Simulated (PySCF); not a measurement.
# C7H10OSi: NMR shifts and electronic excitations in gas and solvents, part 2 of 2

PySCF 2.14.0. Atoms count from 0. Earlier steps stand in the parts before.

## Step 5: Ultraviolet spectrum: wB97X-D/def2-SVPD

What the job is given:

```
{"job": {"kind": "uv", "xc": "wB97X-D", "basis": "def2-SVPD", "dynamic": true, "nstates": 6, "ntriplets": 0}, "charge": 0, "multiplicity": 1}
C     -2.220229    -1.822311    -0.494791
C     -2.153116    -0.519308    -0.215786
C     -3.097661     0.619424    -0.120737
C     -2.102604     1.490911     0.209647
C     -1.065142     0.445253     0.146651
C      0.262499     0.367174     0.327054
C      1.124784     1.527080     0.699514
O      0.868456    -0.839607     0.172033
Si     2.477279    -1.292264     0.205460
H     -3.174079    -2.298081    -0.735673
H     -1.317922    -2.436251    -0.485634
H     -4.174946     0.715575    -0.261760
H     -2.080887     2.558903     0.435367
H      0.534118     2.448247     0.781005
H      1.624606     1.355224     1.667970
H      1.913283     1.694827    -0.054409
H      3.252334    -0.621679    -0.882171
H      3.109831    -0.961558     1.518101
H      2.467630    -2.763390    -0.002769
```

Method: TDDFT wB97X-D/def2-SVPD, vertical, gas phase, core orbitals frozen in the response.

The program printed:

```text
coarse grid: 16512 points
cycle   1  E = -636.7623901607  dE =  1.487e+00  |g| = 6.337e-01  |ddm| = 9.842e+00
cycle   2  E = -636.7534157596  dE =  8.974e-03  |g| = 7.339e-01  |ddm| = 2.397e+00
cycle   3  E = -636.8510501993  dE = -9.763e-02  |g| = 7.875e-02  |ddm| = 1.104e+00
cycle   4  E = -636.8522485874  dE = -1.198e-03  |g| = 3.892e-02  |ddm| = 3.429e-01
cycle   5  E = -636.8526272981  dE = -3.787e-04  |g| = 1.259e-02  |ddm| = 1.200e-01
cycle   6  E = -636.8526675695  dE = -4.027e-05  |g| = 3.051e-03  |ddm| = 3.659e-02
cycle   7  E = -636.8526713652  dE = -3.796e-06  |g| = 1.103e-03  |ddm| = 1.190e-02
final grid: 155312 points
cycle   8  E = -636.9511142739  dE = -1.094e-04  |g| = 4.138e-03  |ddm| = 3.323e-01
cycle   9  E = -636.9511171742  dE = -2.900e-06  |g| = 2.944e-03  |ddm| = 4.141e-02
cycle  10  E = -636.9511189316  dE = -1.757e-06  |g| = 6.696e-04  |ddm| = 7.419e-03
cycle  11  E = -636.9511190365  dE = -1.049e-07  |g| = 3.108e-04  |ddm| = 3.473e-03
cycle  12  E = -636.9511190602  dE = -2.364e-08  |g| = 7.733e-05  |ddm| = 1.131e-03
cycle  13  E = -636.9511190622  dE = -2.017e-09  |g| = 2.674e-05  |ddm| = 2.850e-04
cycle  14  E = -636.9511190625  dE = -3.552e-10  |g| = 1.255e-05  |ddm| = 1.252e-04
converged SCF energy = -636.9511190625

Static polarisability (au): isotropic 121.173, principal 77.421 128.813 157.285

Singlet excitations
state   eV       nm        f      main configurations
  1   4.4072    281.3   0.05858   H->L 0.88, H->L+1 0.10
  2   5.3044    233.7   0.16202   H-1->L 0.62, H->L+1 0.24, H-1->L+1 0.08
  3   5.7330    216.3   0.00301   H->L+2 0.83
  4   5.8087    213.4   0.61752   H->L+1 0.59, H-1->L 0.17, H-1->L+1 0.14
  5   6.3890    194.1   0.00191   H->L+3 0.54, H->L+4 0.18, H->L+5 0.11
  6   6.3954    193.9   0.44636   H-1->L+1 0.74, H-1->L 0.18
```

Wall time 1.7 min (1 thread, shared host).

The orbitals next to the gap, with their largest atomic shares:

| orbital | eV | atoms |
| --- | --- | --- |
| HOMO−3 | -11.39 | Si8 27 %, O7 19 %, H17 17 % |
| HOMO−2 | -10.77 | O7 27 %, Si8 9 %, C5 9 % |
| HOMO−1 | -8.52 | C0 34 %, C1 27 %, C3 13 % |
| HOMO | -7.66 | C4 23 %, C5 20 %, C2 19 % |
| LUMO | 1.00 | C3 29 %, C2 25 %, C0 12 % |
| LUMO+1 | 1.81 | C5 18 %, C1 16 %, C0 16 % |
| LUMO+2 | 1.86 | Si8 36 %, H16 11 %, H17 11 % |

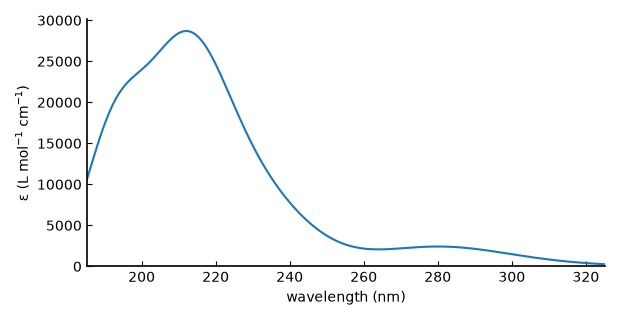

Absorption spectrum: each of the 6 states is a Gaussian band of 0.4 eV half-width at 1/e. Beyond the last state computed it falls off for lack of states.

Ground-state properties from the same run:

| property | computed |
| --- | --- |
| dipole moment (D) | 1.72 |
| polarisability (Å³) | 17.96 |
| HOMO–LUMO gap (eV) | 8.66 |
| −ε(HOMO) (eV) | 7.66 |
| C6 with itself (au) | 5010 |

## Step 6: Ultraviolet spectrum: wB97X-D/def2-SVPD in benzene

The job, as its differences from that of step 5:

```diff
@@ -1,2 +1,2 @@
-{"job": {"kind": "uv", "xc": "wB97X-D", "basis": "def2-SVPD", "dynamic": true, "nstates": 6, "ntriplets": 0}, "charge": 0, "multiplicity": 1}
+{"job": {"kind": "uv", "xc": "wB97X-D", "basis": "def2-SVPD", "solvent": "benzene", "nstates": 6, "ntriplets": 0}, "charge": 0, "multiplicity": 1}
 C     -2.220229    -1.822311    -0.494791
```

With the program's defaults for keys left out, this is: TDDFT wB97X-D/def2-SVPD, vertical, IEF-PCM benzene (non-equilibrium linear response), core orbitals frozen in the response.

The program printed:

```text
coarse grid: 16512 points
cycle   1  E = -636.7680339782  dE =  1.482e+00  |g| = 6.258e-01  |ddm| = 9.869e+00
cycle   2  E = -636.7631565456  dE =  4.877e-03  |g| = 7.118e-01  |ddm| = 2.302e+00
cycle   3  E = -636.8538991455  dE = -9.074e-02  |g| = 7.660e-02  |ddm| = 1.016e+00
cycle   4  E = -636.8550760591  dE = -1.177e-03  |g| = 3.621e-02  |ddm| = 3.343e-01
cycle   5  E = -636.8554086163  dE = -3.326e-04  |g| = 1.122e-02  |ddm| = 1.215e-01
cycle   6  E = -636.8554411314  dE = -3.252e-05  |g| = 2.834e-03  |ddm| = 3.487e-02
cycle   7  E = -636.8554445504  dE = -3.419e-06  |g| = 1.047e-03  |ddm| = 1.184e-02
final grid: 155312 points
cycle   8  E = -636.9538514039  dE = -1.095e-04  |g| = 4.157e-03  |ddm| = 3.336e-01
cycle   9  E = -636.9538543519  dE = -2.948e-06  |g| = 2.916e-03  |ddm| = 4.190e-02
cycle  10  E = -636.9538560874  dE = -1.735e-06  |g| = 6.536e-04  |ddm| = 7.503e-03
cycle  11  E = -636.9538561890  dE = -1.016e-07  |g| = 2.984e-04  |ddm| = 3.574e-03
cycle  12  E = -636.9538562106  dE = -2.162e-08  |g| = 7.714e-05  |ddm| = 1.118e-03
cycle  13  E = -636.9538562126  dE = -1.976e-09  |g| = 2.630e-05  |ddm| = 2.842e-04
cycle  14  E = -636.9538562130  dE = -3.458e-10  |g| = 1.211e-05  |ddm| = 1.277e-04
converged SCF energy = -636.9538562130

Static polarisability (au): isotropic 140.310, principal 88.462 151.029 181.441

Singlet excitations
state   eV       nm        f      main configurations
  1   4.3396    285.7   0.09016   H->L 0.92
  2   5.2746    235.1   0.34886   H-1->L 0.52, H->L+1 0.39
  3   5.6641    218.9   0.63590   H->L+1 0.49, H-1->L 0.34, H-1->L+1 0.12
  4   5.7846    214.3   0.00269   H->L+2 0.84
  5   6.2065    199.8   0.52714   H-1->L+1 0.83, H-1->L 0.12
  6   6.4507    192.2   0.00014   H->L+3 0.47, H->L+5 0.20, H->L+4 0.14
```

It took 86 s on 1 thread, shared host.

Key values: HOMO -7.68 eV, LUMO 0.97 eV; lowest singlet 4.34 eV.

## Step 7: TDDFT and polarisability: wB97X-D/def2-SVPD in water

The job, as its differences from that of step 6:

```diff
@@ -1,2 +1,2 @@
-{"job": {"kind": "uv", "xc": "wB97X-D", "basis": "def2-SVPD", "solvent": "benzene", "nstates": 6, "ntriplets": 0}, "charge": 0, "multiplicity": 1}
+{"job": {"kind": "uv", "xc": "wB97X-D", "basis": "def2-SVPD", "solvent": "water", "nstates": 6, "ntriplets": 0}, "charge": 0, "multiplicity": 1}
 C     -2.220229    -1.822311    -0.494791
```

Level: TDDFT wB97X-D/def2-SVPD, vertical, IEF-PCM water (non-equilibrium linear response), core orbitals frozen in the response.

The program printed:

```text
coarse grid: 16512 points
cycle   1  E = -636.7752204949  dE =  1.475e+00  |g| = 6.172e-01  |ddm| = 9.900e+00
cycle   2  E = -636.7741914218  dE =  1.029e-03  |g| = 6.884e-01  |ddm| = 2.254e+00
cycle   3  E = -636.8581224026  dE = -8.393e-02  |g| = 7.425e-02  |ddm| = 9.294e-01
cycle   4  E = -636.8592806781  dE = -1.158e-03  |g| = 3.387e-02  |ddm| = 3.286e-01
cycle   5  E = -636.8595758693  dE = -2.952e-04  |g| = 9.821e-03  |ddm| = 1.333e-01
cycle   6  E = -636.8596018279  dE = -2.596e-05  |g| = 2.646e-03  |ddm| = 3.576e-02
cycle   7  E = -636.8596048957  dE = -3.068e-06  |g| = 9.968e-04  |ddm| = 1.357e-02
final grid: 155312 points
cycle   8  E = -636.9579545661  dE = -1.097e-04  |g| = 4.195e-03  |ddm| = 3.367e-01
cycle   9  E = -636.9579576053  dE = -3.039e-06  |g| = 2.894e-03  |ddm| = 4.338e-02
cycle  10  E = -636.9579593351  dE = -1.730e-06  |g| = 6.300e-04  |ddm| = 7.687e-03
cycle  11  E = -636.9579594331  dE = -9.800e-08  |g| = 2.858e-04  |ddm| = 3.829e-03
cycle  12  E = -636.9579594527  dE = -1.965e-08  |g| = 7.824e-05  |ddm| = 1.143e-03
cycle  13  E = -636.9579594548  dE = -2.007e-09  |g| = 2.566e-05  |ddm| = 3.018e-04
cycle  14  E = -636.9579594551  dE = -3.445e-10  |g| = 1.136e-05  |ddm| = 1.345e-04
converged SCF energy = -636.9579594551

Static polarisability (au): isotropic 170.450, principal 112.397 184.697 214.255

Singlet excitations
state   eV       nm        f      main configurations
  1   4.3176    287.2   0.06700   H->L 0.92
  2   5.3526    231.6   0.39936   H->L+1 0.47, H-1->L 0.44
  3   5.7376    216.1   0.54740   H->L+1 0.42, H-1->L 0.39, H-1->L+1 0.15
  4   5.8394    212.3   0.00369   H->L+2 0.84
  5   6.2846    197.3   0.49499   H-1->L+1 0.80, H-1->L 0.15
  6   6.5298    189.9   0.00007   H->L+3 0.38, H->L+4 0.27, H->L+5 0.14
```

Wall time 85 s (1 thread, shared host).

In short: HOMO -7.77 eV, LUMO 0.87 eV; lowest singlet 4.32 eV.

## Step 8: Run by run: NMR shifts

Shifts (ppm) of some atoms, chosen among heavy atoms and hydrogens apart, means over like atoms, with basis size and wall time:

| run | C3 | C5 | C4 | H12 | H13 | O7 | Si8 | functions | time |
| --- | --- | --- | --- | --- | --- | --- | --- | --- | --- |
| PBE0/pcSseg-1 in benzene | 152.2 | 141.7 | 128.2 | 7.12 | 2.05 | 101.4 | -38.1 | 210 | 57 s |
| PBE0/pcSseg-1 in water | 155.4 | 144.9 | 126.9 | 7.37 | 2.15 | 107.2 | -36.8 | 210 | 53 s |

The continuum's effect on the ground state:

| solvent | ε | polarisation energy (Eh) | μ (D) |
| --- | --- | --- | --- |
| benzene | 2.27 | -0.0032 | 2.14 |
| water | 78.36 | -0.0087 | 2.65 |

## Step 9: Comparing the runs: electronic excitations

Excitations and ground-state properties, with basis size and wall time:

| run | lowest singlet (eV) | brightest (eV) | f | gap (eV) | α (Å³) | μ (D) | functions | time |
| --- | --- | --- | --- | --- | --- | --- | --- | --- |
| wB97X-D/def2-SVPD | 4.41 | 5.81 | 0.618 | 8.66 | 17.96 | 1.72 | 267 | 1.7 min |
| wB97X-D/def2-SVPD in benzene | 4.34 | 5.66 | 0.636 | 8.65 | 20.79 | 2.06 | 267 | 86 s |
| wB97X-D/def2-SVPD in water | 4.32 | 5.74 | 0.547 | 8.65 | 25.26 | 2.58 | 267 | 85 s |

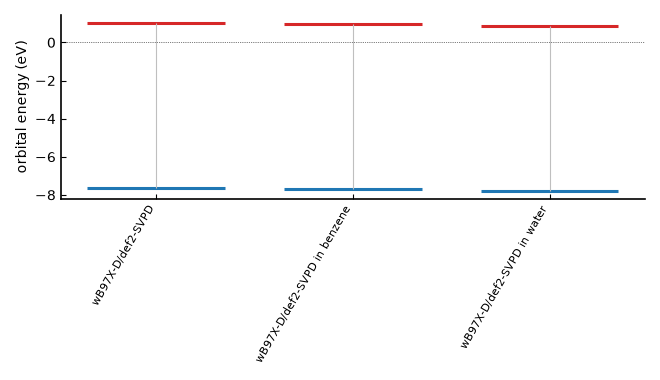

HOMO (blue) and LUMO (red) run by run.

The continuum's effect on the ground state:

| solvent | ε | polarisation energy (Eh) | μ (D) |
| --- | --- | --- | --- |
| benzene | 2.27 | -0.0030 | 2.06 |
| water | 78.36 | -0.0083 | 2.58 |

## Step 10: Summary of results

This closing draws on all 2 parts.

| quantity | value |
| --- | --- |
| point group | C1 |
| rotational constants (main isotopes) | 2.64, 0.86, 0.66 GHz |
| 13C shifts against TMS (PBE0/pcSseg-1, benzene) | 155.3, 152.2, 144.2, 141.7, 128.2, 104.9, 17.5 ppm |
| 1H shifts against TMS (PBE0/pcSseg-1, benzene, means over atoms taken as alike) | 7.12, 6.60, 5.28, 5.03, 5.01, 2.05 ppm |
| 17O shifts against H2O (PBE0/pcSseg-1, benzene) | 101.4 ppm |
| 29Si shifts against TMS (PBE0/pcSseg-1, benzene) | -38.1 ppm |
| lowest singlet (wB97X-D/def2-SVPD) | 4.41 eV (281 nm), f = 0.059 |
| brightest single state of those computed | state 4, 5.81 eV, f = 0.618 |
| range of the shift of O7 | 101.4 to 107.2 ppm |
| range of the lowest singlet | 4.32 to 4.41 eV |

What this shows: The optimisation took 5 steps and gained 0.159 eV; among the close pairs (by a distance rule), O7–Si8 changed most, from 1.620 to 1.672 Å. At PBE0/pcSseg-1: Shielding is most anisotropic at C3 (span 220 ppm, paramagnetic term -217 ppm). The first singlet state (HOMO→LUMO 0.88, HOMO→LUMO+1 0.10) lies at 4.41 eV and is bright; of the 6 states computed, the strongest absorption comes from state 4 at 5.81 eV (the last state computed is bright too, and its partners may lie past the list). In ppm, O7 moves most: its shift spreads over 5.8 ppm, from 101.4 (PBE0/pcSseg-1 in benzene) to 107.2 (PBE0/pcSseg-1 in water). Most of that comes from the computed reference, not from the atom's own shielding. The continuum holds electrostatics alone: no hydrogen bonds to the solvent, and the gas-phase geometry is kept. The lowest singlet runs from 4.32 eV (wB97X-D/def2-SVPD in water) to 4.41 eV (wB97X-D/def2-SVPD), while the orbital gap spans 8.65 to 8.66 eV. The lowest state need not be the same one in every run.
